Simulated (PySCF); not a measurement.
## Run report: BSiNH6O, geometry relaxation

BSiNH6O, SMILES BO[SiH2]N, computed with PBE0-D3(BJ)/def2-SVPD geometry optimisation, gas phase (PySCF 2.14.0).

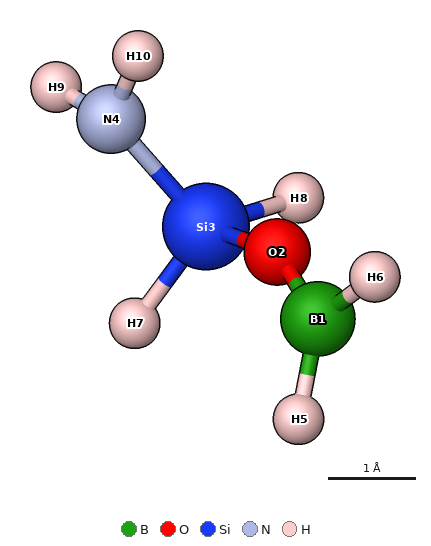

Figure 1. The starting structure (ball-and-stick view, seen at a tilt; atoms are numbered from 1 in the order of the input). Bond lengths as drawn: B–H 1.18 Å, B–O 1.31 Å, H–N 1.01 Å, H–Si 1.46 to 1.47 Å, N–Si 1.72 Å and O–Si 1.62 Å.

The input:
```
{"job": {"xc": "PBE0", "basis": "def2-SVPD", "d3": "d3bj", "grid": 2, "kind": "geom"}, "charge": 0, "multiplicity": 1}
B      2.079168     0.110404     0.031500
O      0.810647    -0.121354    -0.193289
Si    -0.684537    -0.564375     0.239367
N     -1.662701     0.750975    -0.277603
H      2.539594    -0.032909     1.110398
H      2.755368     0.460036    -0.869780
H     -0.883334    -0.670126     1.684106
H     -0.841806    -1.853558    -0.445172
H     -2.656036     0.717292    -0.125158
H     -1.456363     1.203614    -1.154368
```

The first line tells a small driver script what to run in PySCF; the rest is the geometry in Å.

Hardware: 1 CPU thread, shared host.

Launched with:
```bash
OMP_NUM_THREADS=1 python <driver script> task.json out
```

The program's output:
```
step   0  E = -447.51091232  max force = 0.021925
step   1  E = -447.51647941  max force = 0.002958
step   2  E = -447.51693111  max force = 0.006035
step   3  E = -447.51760086  max force = 0.006528
step   4  E = -447.51827012  max force = 0.005969
step   5  E = -447.51894118  max force = 0.003634
step   6  E = -447.51927732  max force = 0.001447
step   7  E = -447.51945053  max force = 0.002674
step   8  E = -447.52034359  max force = 0.007341
step   9  E = -447.51887792  max force = 0.017033
step  10  E = -447.52091241  max force = 0.010233
step  11  E = -447.52139026  max force = 0.006387
step  12  E = -447.52163838  max force = 0.001092
step  13  E = -447.52166516  max force = 0.001299
step  14  E = -447.52169414  max force = 0.001039
step  15  E = -447.52173302  max force = 0.000637
step  16  E = -447.52174983  max force = 0.000611
step  17  E = -447.52175979  max force = 0.000325
optimisation converged
```

Trajectory as extended XYZ (Å, eV, eV/Å), 10 of the 18 frames kept, from step=0 to step=17:
```
10
Properties=species:S:1:pos:R:3:forces:R:3 step=0 energy=-12177.39218
B     2.0792    0.1104    0.0315    0.7884   0.1274   0.1845
O     0.8106   -0.1213   -0.1933    0.1973   0.2256  -0.7021
Si   -0.6845   -0.5644    0.2394   -1.1274   0.0929   0.0585
N    -1.6627    0.7510   -0.2776   -0.0871  -0.0451  -0.0390
H     2.5396   -0.0329    1.1104    0.2837  -0.1066   0.7418
H     2.7554    0.4600   -0.8698    0.4805   0.2560  -0.6019
H    -0.8833   -0.6701    1.6841   -0.0443  -0.2322   0.5617
H    -0.8418   -1.8536   -0.4452   -0.2371  -0.4659  -0.1136
H    -2.6560    0.7173   -0.1252   -0.3080   0.1002   0.1286
H    -1.4564    1.2036   -1.1544    0.0541   0.0476  -0.2184
10
Properties=species:S:1:pos:R:3:forces:R:3 step=2 energy=-12177.55596
B     2.1427    0.1536    0.0618   -0.0774  -0.0582   0.2125
O     0.8601   -0.0681   -0.2535    0.0126   0.0528  -0.3103
Si   -0.6687   -0.5385    0.2287    0.0005  -0.0435   0.1156
N    -1.7257    0.7082   -0.3126    0.0088  -0.0453  -0.0472
H     2.5120   -0.0279    1.2030    0.0745   0.0147  -0.0024
H     2.9020    0.5299   -0.8034   -0.0262  -0.0070   0.0092
H    -0.7934   -0.6531    1.7098   -0.0172   0.0305   0.0061
H    -0.8628   -1.8841   -0.3873    0.0323   0.0232  -0.0322
H    -2.6746    0.7724    0.0300    0.0253   0.0350   0.0505
H    -1.6524    1.0442   -1.2647   -0.0333  -0.0021  -0.0018
10
Properties=species:S:1:pos:R:3:forces:R:3 step=4 energy=-12177.59240
B     2.1067    0.1275    0.0772    0.1107  -0.0093   0.1735
O     0.8764   -0.0630   -0.4149    0.1366   0.1204  -0.3070
Si   -0.6246   -0.5290    0.1561   -0.1629   0.1807   0.2928
N    -1.7450    0.6838   -0.3273    0.0465  -0.1159  -0.1981
H     2.3242   -0.0741    1.2539    0.0195   0.0097   0.0213
H     2.9835    0.4959   -0.6682    0.0052   0.0039  -0.0382
H    -0.6636   -0.5257    1.6460   -0.0013  -0.1516   0.0118
H    -0.7899   -1.8930   -0.4102   -0.1084  -0.0562  -0.0262
H    -2.5958    0.8416    0.1920   -0.0078   0.0380   0.0688
H    -1.8330    0.9727   -1.2927   -0.0381  -0.0197   0.0014
10
Properties=species:S:1:pos:R:3:forces:R:3 step=6 energy=-12177.61981
B     2.0974    0.1263    0.0916   -0.0046  -0.0040   0.0000
O     0.9056   -0.0464   -0.5085    0.0217  -0.0104   0.0744
Si   -0.5928   -0.5091    0.1246   -0.0392   0.0226  -0.0678
N    -1.7597    0.6597   -0.3469   -0.0461  -0.0376   0.0037
H     2.2044   -0.0526    1.2881    0.0157   0.0126  -0.0011
H     3.0460    0.4551   -0.5836   -0.0269  -0.0044  -0.0038
H    -0.5717   -0.5245    1.6141    0.0100  -0.0204  -0.0146
H    -0.8119   -1.8737   -0.4347    0.0227   0.0206  -0.0023
H    -2.5083    0.9233    0.2782    0.0511   0.0524   0.0028
H    -1.9700    0.8785   -1.3110   -0.0044  -0.0313   0.0087
10
Properties=species:S:1:pos:R:3:forces:R:3 step=8 energy=-12177.64882
B     2.0836    0.1468    0.1379   -0.0617  -0.0192  -0.2884
O     0.9364   -0.0742   -0.5373   -0.1254  -0.1143   0.3775
Si   -0.5918   -0.5279    0.0732    0.3091  -0.0166  -0.1066
N    -1.7944    0.6079   -0.3609   -0.0762  -0.1159   0.0450
H     2.1260    0.1058    1.3501   -0.0738  -0.0156   0.0036
H     3.0712    0.3776   -0.5182    0.0733   0.0482   0.0360
H    -0.5068   -0.6026    1.5542   -0.0372   0.0911   0.0648
H    -0.8353   -1.8702   -0.5166   -0.0135   0.0406  -0.1055
H    -2.2664    1.1853    0.3170    0.0302   0.0831   0.0214
H    -2.1835    0.6883   -1.2876   -0.0249   0.0184  -0.0478
10
Properties=species:S:1:pos:R:3:forces:R:3 step=9 energy=-12177.60894
B     2.0653    0.1640    0.1826   -0.1113   0.1535  -0.4927
O     0.9720   -0.1388   -0.5541   -0.5462  -0.0466   0.5239
Si   -0.5944   -0.5462    0.0492    0.8759  -0.3800  -0.0618
N    -1.8536    0.5475   -0.2751   -0.0631   0.2627  -0.1099
H     2.0166    0.3531    1.3797   -0.0985  -0.1196   0.0106
H     3.0949    0.2863   -0.4346    0.1562   0.0099   0.0773
H    -0.3736   -0.7201    1.5041   -0.0348   0.0769   0.1513
H    -0.9413   -1.8194   -0.6186   -0.0955  -0.0821  -0.0681
H    -1.8242    1.5176   -0.0113   -0.0263   0.2234   0.1854
H    -2.5227    0.3926   -1.0100   -0.0565  -0.0980  -0.2160
10
Properties=species:S:1:pos:R:3:forces:R:3 step=11 energy=-12177.67730
B     2.0808    0.1658    0.1587   -0.0781   0.0290  -0.1801
O     0.9441   -0.1146   -0.5073   -0.1514  -0.0936   0.1857
Si   -0.5999   -0.5567    0.0693    0.3284  -0.0157  -0.0143
N    -1.8234    0.5632   -0.3398   -0.0947  -0.0441   0.0295
H     2.1026    0.2095    1.3715   -0.0347  -0.0359   0.0120
H     3.0716    0.3801   -0.4990    0.0632   0.0244   0.0319
H    -0.4795   -0.6685    1.5472   -0.0338   0.0629   0.0357
H    -0.8933   -1.8576   -0.5808   -0.0276   0.0168  -0.0669
H    -2.0377    1.3842    0.2061    0.0221   0.0318   0.0003
H    -2.3263    0.5313   -1.2139    0.0065   0.0245  -0.0338
10
Properties=species:S:1:pos:R:3:forces:R:3 step=13 energy=-12177.68478
B     2.0758    0.1691    0.1488    0.0146   0.0407   0.0344
O     0.9337   -0.1287   -0.4935    0.0452  -0.0249  -0.0392
Si   -0.5968   -0.5694    0.0853   -0.0628   0.0460  -0.0075
N    -1.8237    0.5491   -0.3371   -0.0412  -0.0668   0.0331
H     2.1133    0.1573    1.3632    0.0088  -0.0094  -0.0024
H     3.0521    0.4550   -0.5060   -0.0071  -0.0131  -0.0055
H    -0.4955   -0.6472    1.5683    0.0006  -0.0025  -0.0067
H    -0.9040   -1.8637   -0.5746    0.0066   0.0028   0.0074
H    -2.0139    1.3930    0.1837    0.0174   0.0000  -0.0132
H    -2.3020    0.5222   -1.2261    0.0179   0.0271  -0.0004
10
Properties=species:S:1:pos:R:3:forces:R:3 step=15 energy=-12177.68663
B     2.0727    0.1733    0.1487   -0.0098  -0.0034  -0.0084
O     0.9338   -0.1372   -0.4959    0.0112   0.0261   0.0074
Si   -0.6001   -0.5723    0.0851    0.0155  -0.0327   0.0074
N    -1.8409    0.5339   -0.3252   -0.0218   0.0027  -0.0019
H     2.1134    0.1592    1.3627   -0.0080   0.0025  -0.0003
H     3.0457    0.4653   -0.5077    0.0016  -0.0039  -0.0043
H    -0.4974   -0.6463    1.5675    0.0077  -0.0028   0.0036
H    -0.9020   -1.8685   -0.5719   -0.0088  -0.0040   0.0038
H    -1.9925    1.3971    0.1763    0.0010   0.0144   0.0150
H    -2.2935    0.5323   -1.2278    0.0115   0.0012  -0.0224
10
Properties=species:S:1:pos:R:3:forces:R:3 step=17 energy=-12177.68736
B     2.0673    0.1784    0.1447   -0.0065  -0.0053  -0.0042
O     0.9296   -0.1416   -0.4966   -0.0078   0.0038   0.0010
Si   -0.6029   -0.5810    0.0866    0.0167  -0.0088   0.0021
N    -1.8450    0.5271   -0.3199   -0.0064   0.0145   0.0001
H     2.1050    0.1800    1.3589    0.0009   0.0030   0.0009
H     3.0405    0.4616   -0.5152    0.0014   0.0013   0.0021
H    -0.5022   -0.6555    1.5693    0.0006  -0.0025  -0.0008
H    -0.9019   -1.8782   -0.5699   -0.0017   0.0001  -0.0003
H    -1.9944    1.3832    0.1958   -0.0005  -0.0015   0.0005
H    -2.2569    0.5627   -1.2418    0.0033  -0.0046  -0.0016
```

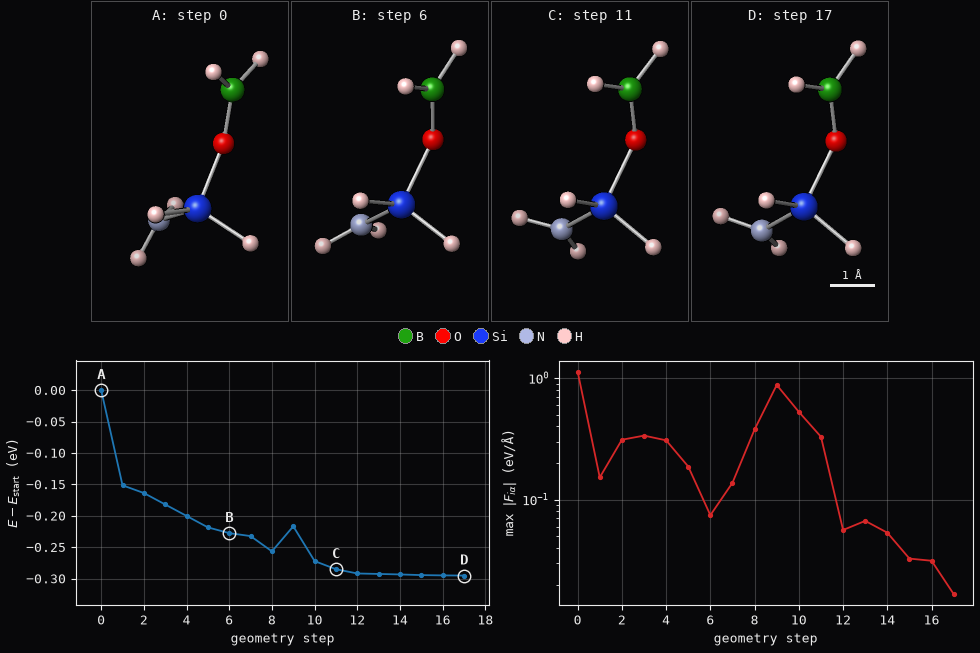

Figure 2. Frames of the relaxation (ball-and-stick view, seen at an oblique angle) above the curves, on which the letters mark them (steps are counted from 0).

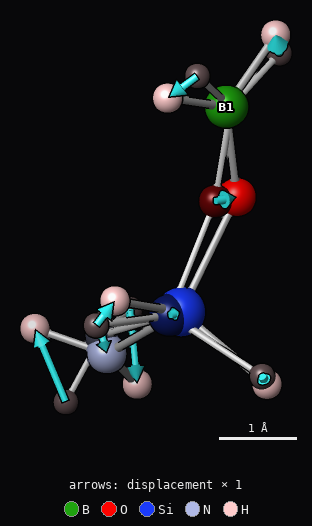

Figure 3. Start (faint) and end (solid) with the displacements as teal arrows, at true length (ball-and-stick view, seen at an oblique angle). The two geometries are laid on each other by the best rigid fit. H9 moves most after the best rigid fit: 1.05 Å. Largest moves by element: H 1.05 Å, O 0.36 Å, N 0.25 Å, Si 0.19 Å, B 0.07 Å. Among the contacts that change: O2–Si3 1.618 → 1.698 Å, B1–O2 1.309 → 1.345 Å, B1–H5 1.182 → 1.215 Å, Si3–H7 1.462 → 1.488 Å. Among the angles that change: B1–O2–Si3 153.9° → 131.4°, O2–Si3–N4 103.6° → 113.9°, N4–Si3–H8 118.1° → 108.3°. After 17 geometry steps the energy has fallen by 0.295 eV. Largest force component: 1.1 eV/Å at the start, 0.017 eV/Å at the end. (Atoms are counted from 1 in the order of the input.)

Results in brief:

```csv
quantity,value
outcome,converged
total energy,−447.521760 hartree
dipole moment,1.96 D
point group,C1
wall time,1.8 min
peak memory,0.6 GiB
```

Hardware: one thread of Arm Neoverse V1. The machine was shared with other jobs.
